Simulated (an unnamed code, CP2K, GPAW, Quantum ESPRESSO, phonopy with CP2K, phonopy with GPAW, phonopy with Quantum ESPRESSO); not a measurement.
# SnCl2 (P-3m1): frozen phonons in the unit cell

Is this structure of SnCl2 (P-3m1) stable at the zone centre, and do the programs agree?

Main program and level: unnamed code; DFT LDA, scalar-relativistic, plane waves, PAW (first level).

## (1) The structure

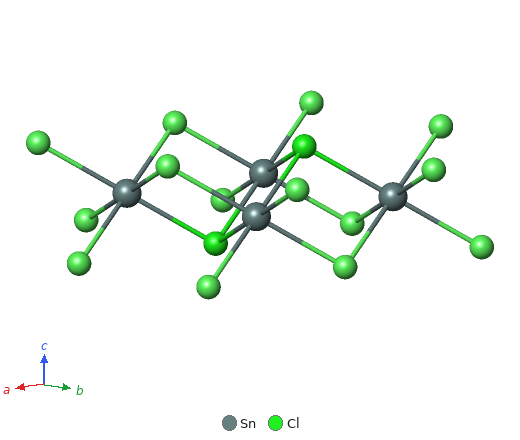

The starting structure, seen from a free direction (tin teal, chlorine green). Some periodic images of atoms are drawn too.

The cell holds 3 atoms: 1 Sn and 2 Cl. Cell: a = 4.050 Å, b = 4.050 Å, c = 20.000 Å, α = 90.0°, β = 90.0°, γ = 120.0°. Vacuum lies along c.

## (2) A probe with smearing

A cheap run with smearing and empty bands tells whether the crystal has a gap, which sets the smearing width and the k meshes later on.

File input.yaml:

```yaml
crystal:
  lattice:
    - [4.05, 0.0, 0.0]
    - [-2.025, 3.5074, 0.0]
    - [0.0, 0.0, 20.0]
  atoms:
    - { symbol: Sn, position: [0.0, 0.0, 0.5] }
    - { symbol: Cl, position: [0.333333, 0.666667, 0.5675] }
    - { symbol: Cl, position: [0.666667, 0.333333, 0.4325] }
  periodic: [true, true, false]
kpoints:
  mp_grid: { grid: [6, 6, 1] }
hamiltonian:
  xc: lda
scf:
  occupations: { method: gaussian, width: 0.1 }
output:
  forces: true
  stress: true
  eigenvalues: true
```

Run with:

```
> dft run input.yaml --threads 2 --pin off --max-ram 5120MiB --backend cpu --events-out ev --progress --plain --runs-dir out
```

Numbers of over 12 decimals in the logs are rounded to 6 here.

Output:

```text
Warning: crystal.periodic: the lattice vector that does not repeat stood 0.000° off the slab's normal, 20.000 Å along it as the deck builds it. The run solves the slab on a vector along the normal, 29.200 Å long, with every atom where it was (on the deck's vector they left 17.30 Å outside them, and the widest stretch free of ions among them is 1.35 Å). A fractional position that the run reports is one of the run's ce [...]
Warning: the atoms were moved onto the symmetric positions of the space group found under crystal.symmetry.tolerance 1.0e-5 (fractional; no operation is sought that the atoms, as they stand in a round, miss by more than twice it, and no atom is moved by as much as it), and the run uses the moved positions. Before a round's move an operation carried an atom to 4.05e-6 Å from where it should land, the largest such dist [...]
[...]
E_core_change = 0.805882  (= ΣΔE_core)
  E_smearing   = -0.000000  (= −TS)
  E_closure    = 0.000000  (closes the sum)
  Σ components = -7970.084871   (vs F -7970.084871, Δ=0.00e0)
--- Forces (eV/Å), atoms counted from 1 ---
  atom   1  Sn     0.00000000     0.00000000     0.00000000
  atom   2  Cl     0.00000000    -0.00000000     0.91021714
  atom   3  Cl    -0.00000000     0.00000000    -0.91021714
  max |Σ_I F_I| component: 5.55e-17 eV/Å
--- 2D stress c σ (N/m, compression-positive) ---
        3.704604      -0.000000       0.000000
        0.000000       3.704604       0.000000
        0.000000       0.000000       0.000000
  P = ½ c Tr σ = 3.7046 N/m
--- Band table (eV; the first three rows and the last of 7) ---
  k-point 0: bands = [... 10 lower, -9.0477, -9.0477, -8.6808, -7.2363, -4.3806, -2.3546, -2.3546, -0.4788]
  k-point 1: bands = [... 10 lower, -9.2800, -8.8561, -8.6338, -6.6825, -3.7313, -2.4960, -1.9656, -0.1668]
  k-point 2: bands = [... 10 lower, -9.5010, -8.8234, -8.6668, -6.4616, -3.2633, -1.3583, -1.3055, 0.2535]
  k-point 6: bands = [... 10 lower, -10.1929, -8.7316, -8.7316, -5.9646, -1.4202, -1.3641, -1.3641, 0.9310]
[key lines of the parts left out:]
SCF converged after 7 iterations
Free energy (F): -7970.084871 eV
Fermi energy:    -5.170416 eV
```

The job ended after 2.5 s (2 threads of Arm Neoverse V1, shared host; peak memory 0.51 GiB).

Numbers from this step:

- gap on the k-mesh: 1.584 eV
- area per atom: 4.735 Å²

A gap of 1.6 eV opens on this mesh, so the crystal is taken as an insulator.

## (3) Rough relaxation

The start is far from rest, so a first relaxation with loose thresholds takes it most of the way.

input.yaml, as its differences from that of step 2:

```diff
@@ -20 +20,6 @@
   eigenvalues: true
+relax:
+  adjacent_minimum: "off"
+  f_tol: 0.05
+  max_steps: 80
+  cell: { stress_2d_tol: 0.02 }
```

Output:

```text
[...]
Crystal: 3 atoms, lattice volume = 414.785 Å³
Basis set: ecut = 420 eV, 8101 PW (Γ)
Bands: 18, of which v1, the nominal top of the filled ones, is band 14 counted from 1 (13 counted from 0)
Symmetry: 12 space group operations
[...]
k-points: 7 of 36
[...]
SCF iter   1: F=—  HF=-7970.094610 eV  |F-HF|=—  |Δ(HF+E_count)|=         —  Δρ=2.87e-3  dr2=3.19e-2  ethr=1.77e-3  ⟨swp⟩=12.1  Hψ=1039  notcnv=0
[...]
SCF iter   9: F=-7970.084871 eV  HF=-7970.084871 eV  |F-HF|=2.55e-10  |Δ(HF+E_count)|=   2.34e-9  Δρ=2.74e-7  dr2=2.86e-10  ethr=2.28e-11  ⟨swp⟩=2.7  Hψ=472  notcnv=0
SCF 1 converged in 9 iterations: F = -7970.084871 eV  dr2 = 2.86e-10
[...]
-0.000000       0.004249       0.000000
       -0.000000       0.000000       0.000000
  P = ½ c Tr σ = 0.0042 N/m
--- Band table (eV; the first three rows and the last of 7) ---
  k-point 0: bands = [... 10 lower, -8.9256, -8.9256, -8.7806, -7.5431, -4.6119, -2.7184, -2.7184, -0.5115]
  k-point 1: bands = [... 10 lower, -9.1990, -8.8165, -8.7618, -7.1323, -3.9930, -2.9580, -2.4604, -0.1682]
  k-point 2: bands = [... 10 lower, -9.4944, -8.8271, -8.7598, -7.0357, -3.6527, -2.1862, -2.0638, -0.0287]
  k-point 6: bands = [... 10 lower, -10.0586, -8.8318, -8.8318, -6.7097, -2.3739, -2.3739, -2.0055, 0.9954]
--- Relaxed structure (6 steps of the walk, 6 accepted, 1 SCFs on fresh bases) ---
  F+E_penalty+E_count = -7970.27080665 eV   max|allowed force component| = 1.421e-3 eV/Å   (the final SCF, on the basis selected at the relaxed cell)
  cell:  # Å, volume = 432.5706 Å³
    - [4.135916, 0, 0]
    - [-2.067958, 3.581809, 0]
    - [0, 0, 29.200000]
  atoms:
    - { symbol: Sn, position: [0, 0, 0.342466] }
    - { symbol: Cl, position: [0.333333, 0.666667, 0.393410] }
    - { symbol: Cl, position: [0.666667, 0.333333, 0.291521] }
[key lines of the parts left out:]
SCF converged after 6 iterations
Free energy (F): -7970.270807 eV
Fermi energy:    -5.659114 eV
```

The job ended after 16 s (2 threads; peak memory 0.53 GiB; 31 s of CPU time).

Relaxation path:

```csv
step,energy less that of the first step (eV),largest force component (eV/Å),volume (Å³)
1,0.0000,0.9102,414.79
2,-0.1794,0.1325,423.65
3,-0.1837,0.0176,424.13
4,-0.1847,0.0022,426.63
5,-0.1855,0.0074,431.98
6,-0.1856,0.0017,432.57
7*,-0.1859,0.0014,432.57
```

Relaxation steps marked * repeat the geometry before them on a plane-wave basis chosen anew for their cell, so energy and pressure can jump there.

Forces are held to the 12 operations that the run works with; a distortion that breaks them can't arise in this run.

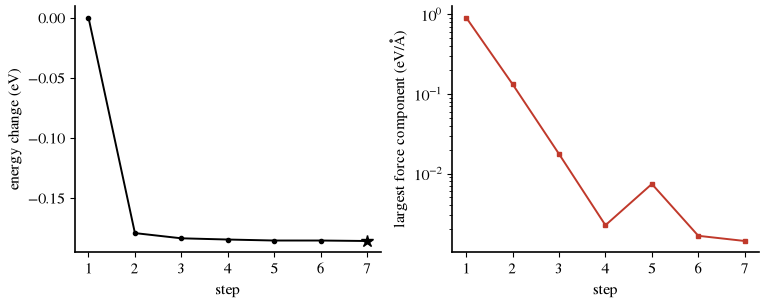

Energy and largest force along the relaxation. Stars mark steps on a basis chosen anew.

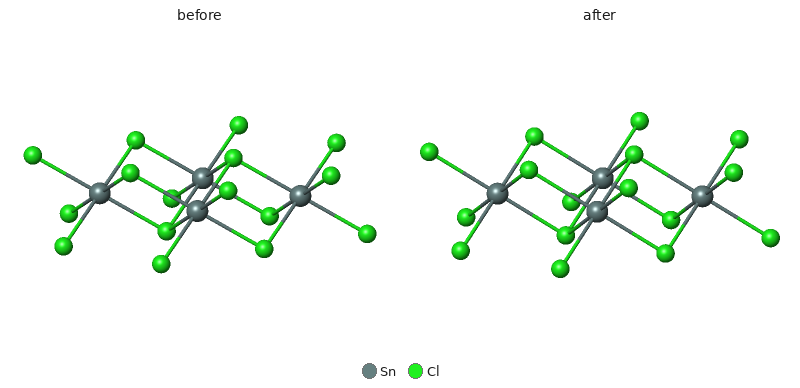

The structure before and after the relaxation, drawn at the same scale.

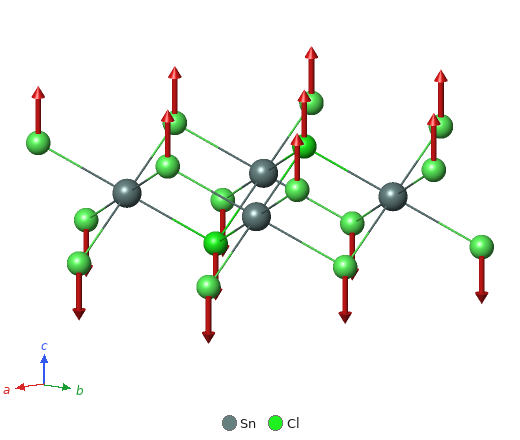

Displacements in the relaxation, exaggerated, measured against the changing cell; the longest in the cell stands for 0.14 Å. Some periodic images of atoms are drawn too.

```csv
cell as run,before,after,change
a (Å),4.050,4.136,+2.1 %
b (Å),4.050,4.136,+2.1 %
```

The atoms that moved most (Å, along periodic axes as changes of fractional coordinates times the final cell, across vacuum about the mean position):

```csv
atom,dx,dy,dz,length
Cl2,0.000,0.000,0.138,0.138
Cl3,0.000,0.000,-0.138,0.138
```

Final coordinates:

```xyz
3
Lattice="4.1359 0.0000 0.0000 -2.0680 3.5818 0.0000 0.0000 0.0000 29.2000" Properties=species:S:1:pos:R:3
Sn    0.0000    0.0000   10.0000
Cl    0.0000    2.3879   11.4876
Cl    2.0680    1.1939    8.5124
```

Worked out from the results:

- gap on the k-mesh: 2.098 eV
- area per atom: 4.938 Å²

## (4) Relaxing the cell and atoms

Harmonic phonons need atoms free of forces, and the cell at zero pressure is wanted, so the reference level first brings cell and atoms to rest.

File input.yaml:

```yaml
crystal:
  lattice:
    - [4.1359164318, 0.0, 0.0]
    - [-2.0679582159, 3.5818086979, 0.0]
    - [0.0, 0.0, 29.2]
  atoms:
    - { symbol: Sn, position: [0.0, 0.0, 0.3424657534] }
    - { symbol: Cl, position: [0.3333333333, 0.6666666667, 0.393410084] }
    - { symbol: Cl, position: [0.6666666667, 0.3333333333, 0.2915214228] }
  periodic: [true, true, false]
kpoints:
  mp_grid: { grid: [6, 6, 1] }
hamiltonian:
  xc: lda
scf:
  occupations: { method: gaussian, width: 0.02 }
output:
  forces: true
  stress: true
  eigenvalues: true
  write_density: true
  write_potential: true
  elf: true
  volumetric_format: npy
relax:
  adjacent_minimum: "off"
  f_tol: 0.005
  max_steps: 80
  cell: { stress_2d_tol: 0.02 }
```

Output:

```text
[...]
Crystal: 3 atoms, lattice volume = 432.571 Å³
Basis set: ecut = 420 eV, 8305 PW (Γ)
Bands: 18, of which v1, the nominal top of the filled ones, is band 14 counted from 1 (13 counted from 0)
Symmetry: 12 space group operations
[...]
k-points: 7 of 36
[...]
SCF iter   1: F=—  HF=-7970.284733 eV  |F-HF|=—  |Δ(HF+E_count)|=         —  Δρ=2.78e-3  dr2=4.21e-2  ethr=1.77e-3  ⟨swp⟩=13.6  Hψ=1059  notcnv=0
[...]
SCF iter   8: F=-7970.270807 eV  HF=-7970.270807 eV  |F-HF|=2.96e-10  |Δ(HF+E_count)|=   2.32e-8  Δρ=6.25e-7  dr2=1.88e-9  ethr=3.57e-10  ⟨swp⟩=16.4  Hψ=1260  notcnv=0
SCF 1 converged in 8 iterations: F = -7970.270807 eV  dr2 = 1.88e-9
[...]
relax step   1: F+E_penalty+E_count = -7970.27080665 eV  Δ(F+E_penalty+E_count) = +0.000e0 eV  max|allowed force component| = 1.428e-3 eV/Å  Δτ_max = 0.0000 Å  P = +0.004 N/m  Ω = 432.571 Å³  fix = [c, alpha, beta]  reactions: c +0.000 N/m  (8 SCF iters, dr2 threshold 1.00e-7 eV, accepted)
[...]
SCF 2 converged in 7 iterations: F = -7970.270807 eV  dr2 = 3.01e-13
relax step   2: F+E_penalty+E_count = -7970.27080665 eV  Δ(F+E_penalty+E_count) = -6.294e-10 eV  max|allowed force component| = 1.420e-3 eV/Å  Δτ_max = 0.0000 Å  P = +0.004 N/m  Ω = 432.571 Å³  fix = [c, alpha, beta]  reactions: c +0.000 N/m  stress off target by 4.25e-3 N/m on what of the cell is left free  SCF on the basis re-selected at this cell (its energy is not comparable with the rows above)  (7 SCF iters)
[...]
WARN: The output density's exchange-correlation potential varies sharply where the density is thin. Do not read a vacuum level from v_tot or v_xc, or from such a field of the output density. On a cell that repeats whose density bears no net charge and no dipole along the vacuum's axis use v_es (v_loc + v_h of the components); under efield.dipole_correction with no amplitude use v_es + v_field, which holds any externa [...]
SCF converged after 7 iterations
Free energy (F): -7970.270807 eV
[...]
Internal energy: -7970.270807 eV  (E = F + TS)
E sigma→0 (E₀):  -7970.270807 eV
Fermi energy:    -5.660694 eV
[...]
--- Forces (eV/Å), atoms counted from 1 ---
  atom   1  Sn     0.00000000     0.00000000     0.00000000
  atom   2  Cl     0.00000000    -0.00000000     0.00142015
  atom   3  Cl     0.00000000     0.00000000    -0.00142015
  max |Σ_I F_I| component: 3.70e-17 eV/Å
--- 2D stress c σ (N/m, compression-positive) ---
        0.004248      -0.000000       0.000000
        0.000000       0.004248       0.000000
        0.000000       0.000000       0.000000
  P = ½ c Tr σ = 0.0042 N/m
--- Band table (eV; the first three rows and the last of 7) ---
  k-point 0: bands = [... 10 lower, -8.9256, -8.9256, -8.7806, -7.5431, -4.6119, -2.7184, -2.7184, -0.5115]
  k-point 1: bands = [... 10 lower, -9.1990, -8.8165, -8.7618, -7.1323, -3.9930, -2.9580, -2.4604, -0.1682]
  k-point 2: bands = [... 10 lower, -9.4944, -8.8271, -8.7598, -7.0357, -3.6527, -2.1862, -2.0638, -0.0287]
  k-point 6: bands = [... 10 lower, -10.0586, -8.8318, -8.8318, -6.7097, -2.3739, -2.3739, -2.0055, 0.9954]
--- Relaxed structure (1 steps of the walk, 1 accepted, 1 SCFs on fresh bases) ---
[...]
cell:  # Å, volume = 432.5706 Å³
    - [4.135916, 0.0, 0.0]
    - [-2.067958, 3.581809, 0.0]
    - [0.0, 0.0, 29.2]
  atoms:
    - { symbol: Sn, position: [0.0, 0.0, 0.342466] }
    - { symbol: Cl, position: [0.333333, 0.666667, 0.393410084] }
    - { symbol: Cl, position: [0.666667, 0.333333, 0.291521] }
```

The job ended after 5.2 s (2 threads; peak memory 0.53 GiB).

Little changed from the start: no atom moved by 0.005 Å and no cell edge by 0.1 %.

## (5) Tight relaxation

Linear response wants forces and stress near zero, so the relaxation is tightened. Mesh or smearing change with it, which can move the cell a little.

input.yaml, as its differences from that of step 4:

```diff
@@ -15,3 +15,3 @@
 scf:
-  occupations: { method: gaussian, width: 0.02 }
+  occupations: { method: fixed }
 output:
@@ -26,4 +26,4 @@
   adjacent_minimum: "off"
-  f_tol: 0.005
-  max_steps: 80
-  cell: { stress_2d_tol: 0.02 }
+  f_tol: 0.001
+  max_steps: 60
+  cell: { stress_2d_tol: 0.002 }
```

Output:

```text
[...]
Crystal: 3 atoms, lattice volume = 432.571 Å³
Basis set: ecut = 420 eV, 8305 PW (Γ)
Bands: 18, of which v1, the nominal top of the filled ones, is band 14 counted from 1 (13 counted from 0)
Symmetry: 12 space group operations
[...]
k-points: 7 of 36
[...]
SCF iter   1: F=—  HF=-7970.285785 eV  |F-HF|=—  |Δ(HF+E_count)|=         —  Δρ=2.81e-3  dr2=4.46e-2  ethr=1.77e-3  ⟨swp⟩=6.1  Hψ=679  notcnv=0  defer=11
[...]
SCF iter   9: F=-7970.270807 eV  HF=-7970.270807 eV  |F-HF|=3.18e-11  |Δ(HF+E_count)|=  6.61e-10  Δρ=4.88e-8  dr2=9.51e-12  ethr=1.86e-12  ⟨swp⟩=6.9  Hψ=809  notcnv=0
SCF 1 converged in 9 iterations: F = -7970.270807 eV  dr2 = 9.51e-12
[...]
relax step   1: F+E_penalty+E_count = -7970.27080665 eV  Δ(F+E_penalty+E_count) = +0.000e0 eV  max|allowed force component| = 1.421e-3 eV/Å  Δτ_max = 0.0000 Å  P = +0.004 N/m  Ω = 432.571 Å³  fix = [c, alpha, beta]  reactions: c +0.000 N/m  (9 SCF iters, dr2 threshold 1.00e-7 eV, accepted)
[...]
relax step   2: F+E_penalty+E_count = -7970.27080696 eV  Δ(F+E_penalty+E_count) = -3.078e-7 eV  max|allowed force component| = 7.782e-4 eV/Å  Δτ_max = 0.0005 Å  P = -0.003 N/m  Ω = 432.573 Å³  energy of the carried Pulay correction = -3.700e-8 eV  fix = [c, alpha, beta]  reactions: c -0.000 N/m  (5 SCF iters, dr2 threshold 1.26e-10 eV, accepted)
[...]
relax step   4: F+E_penalty+E_count = -7970.27080715 eV  Δ(F+E_penalty+E_count) = +4.911e-11 eV  max|allowed force component| = 5.247e-7 eV/Å  Δτ_max = 0.0000 Å  P = -0.000 N/m  Ω = 432.570 Å³  fix = [c, alpha, beta]  reactions: c -0.000 N/m  stress off target by 1.32e-4 N/m on what of the cell is left free  SCF on the basis re-selected at this cell (its energy is not comparable with the rows above)  (10 SCF iters)
basis re-selected at this cell: Δ(F+E_penalty+E_count) = +4.911e-11 eV, ΔP = -0.000 N/m vs the last step (what re-selecting the basis moved, of the pressure what is left beyond the Pulay correction that the steps carried, after the strain that the cell walked since its last selection, with what the two solves' SCF thresholds leave and, on support functions, any second-order correction that the steps lacked; it is no  [...]
[...]
SCF converged after 10 iterations
Free energy (F): -7970.270807 eV
[...]
Internal energy: -7970.270807 eV  (E = F + TS)
E sigma→0 (E₀):  -7970.270807 eV
Fermi energy:    -6.710929 eV
[...]
--- 2D stress c σ (N/m, compression-positive) ---
       -0.000132       0.000000       0.000000
        0.000000      -0.000132       0.000000
        0.000000       0.000000      -0.000000
  P = ½ c Tr σ = -0.0001 N/m
--- Band table (eV; the first three rows and the last of 7) ---
  k-point 0: bands = [... 10 lower, -8.9253, -8.9253, -8.7811, -7.5434, -4.6121, -2.7188, -2.7188, -0.5115]
  k-point 1: bands = [... 10 lower, -9.1990, -8.8164, -8.7623, -7.1328, -3.9933, -2.9588, -2.4611, -0.1683]
  k-point 2: bands = [... 10 lower, -9.4947, -8.8271, -8.7602, -7.0366, -3.6533, -2.1876, -2.0651, -0.0295]
  k-point 6: bands = [... 10 lower, -10.0586, -8.8321, -8.8321, -6.7109, -2.3759, -2.3759, -2.0063, 0.9958]
--- Relaxed structure (3 steps of the walk, 3 accepted, 1 SCFs on fresh bases) ---
[...]
cell:  # Å, volume = 432.5700 Å³
    - [4.135913, 0.0, 0]
    - [-2.067957, 3.581806, 0]
    - [0, 0, 29.2]
  atoms:
    - { symbol: Sn, position: [0, 0, 0.342466] }
    - { symbol: Cl, position: [0.333333, 0.666667, 0.393422] }
    - { symbol: Cl, position: [0.666667, 0.333333, 0.291509] }
```

Run time: 9.6 s. Hardware: 2 threads; peak memory 0.54 GiB.

Little changed from the start: no atom moved by 0.005 Å and no cell edge by 0.1 %.

Worked out from the results:

* gap on the k-mesh: 2.099 eV

(Continued in part 2 of 3.)

[Host names and launcher messages were left out of these logs when they were recorded.]

[Logs are printed without paths, hosts, clocks, repeated set-up lines and the standing remarks that a program may print on its own settings, such as how far it seeks lower states.]

[Hosts, paths, dates, database ids (printed as entryN), source tags and the programs' standing remarks are cut or masked in the printed files.]

[This study's Quantum ESPRESSO runs used version 7.5.]
